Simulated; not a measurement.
# BBrH2···H2: what the fields show

The calculation's input:

```
crystal:
  periodic: [false, false, false]
  atoms:
    - { symbol: B, position_ang: [-0.002793, 0.248875, 0.003686] }
    - { symbol: H, position_ang: [0.001704, 0.442265, 1.192837] }
    - { symbol: H, position_ang: [1.052196, 0.230378, -0.59308] }
    - { symbol: H, position_ang: [-1.064717, 0.140623, -0.570761] }
    - { symbol: Br, position_ang: [0.100376, -2.783465, 1.125351] }
    - { symbol: H, position_ang: [0.049234, -1.363976, 1.631167] }
basis:
  gaussian: { orbitals: def2-SVP }
hamiltonian:
  xc: pbe
relax:
  f_tol: 0.03
  max_steps: 50
output:
  orbitals: {}
```

Run with:

```sh
dft run input.yaml --threads 1 --pin off --max-ram 2048MiB --backend cpu --events-out ev --progress --plain --runs-dir out
```

The fields are those of the run's last geometry, not of the input's.

The calculation used an electronic-structure code, RKS PBE/def2-SVP.

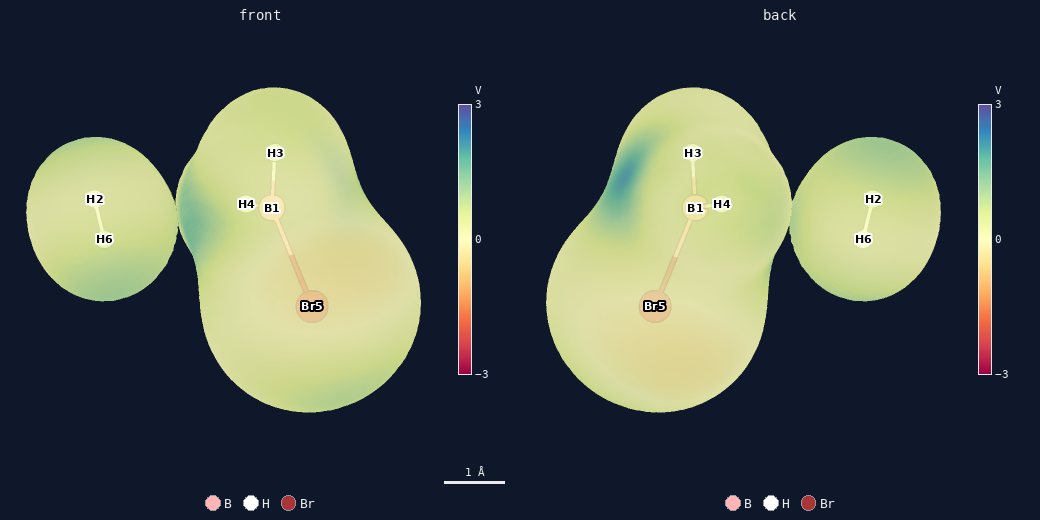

Figure 1. The electrostatic potential painted on the density surface at 0.004 e/bohr³, seen from the front and from behind; red is negative and blue positive.

**Describe the electrostatic potential map.**

The most negative region (about −0.3 V) lies over Br5, the most positive (about +2.0 V) over B1. Br5 shows a σ-hole: about +0.9 V at the tip opposite its bond, against about −0.1 V on its flanks.

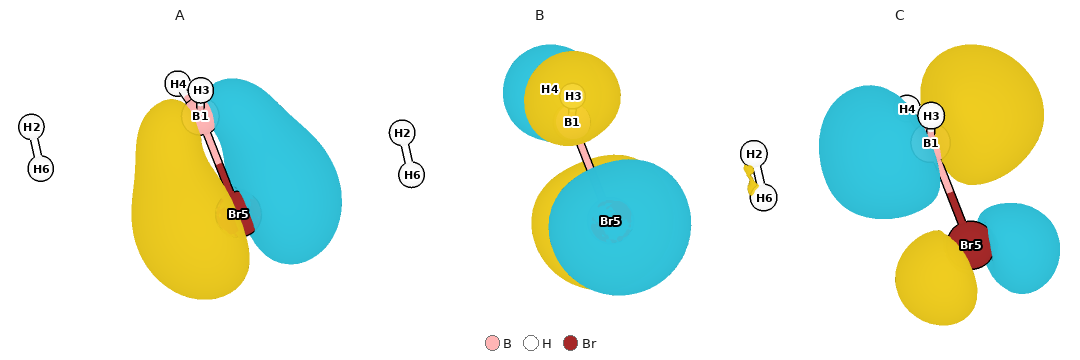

Figure 2. Three frontier orbitals at ±0.1 Å⁻³ᐟ² (yellow and cyan are the two phases), in no order.

**Order the three orbitals by energy and name them.**

A is the HOMO−1 (−7.96 eV). Its weight (Hirshfeld) is mainly on Br5 (about 85 %) and B1 (about 15 %); largely a lone pair of Br5. B is the HOMO (−6.76 eV). By Hirshfeld shares it lies mainly on Br5 (about 75 %), B1 (about 10 %), H4 (about 5 %) and H3 (about 5 %); largely a lone pair of Br5. C is the LUMO (−2.81 eV). It lies mainly on B1 (about 60 %), Br5 (about 20 %), H4 (about 5 %) and H3 (about 5 %).

**What is the HOMO–LUMO gap?**

3.95 eV between the orbital energies.

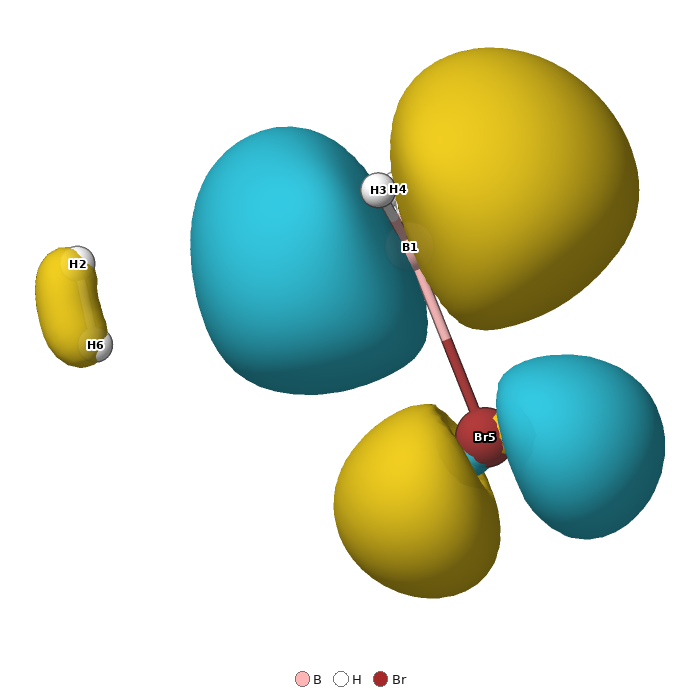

Figure 3. The LUMO at ±0.08 Å⁻³ᐟ² (yellow and cyan are the two phases), seen across its widest extent.

**Describe this orbital and give its energy.**

It lies mainly on B1 (about 60 %), Br5 (about 20 %), H4 (about 5 %) and H3 (about 5 %). Its energy is −2.81 eV.

The PBE/def2-SVP relaxation behind this (6 atoms in its input) took 35 s of wall time on one thread of Arm Neoverse V2, with a peak memory of 0.11 GiB. The host was shared, so the time is rough. The program was a development build.
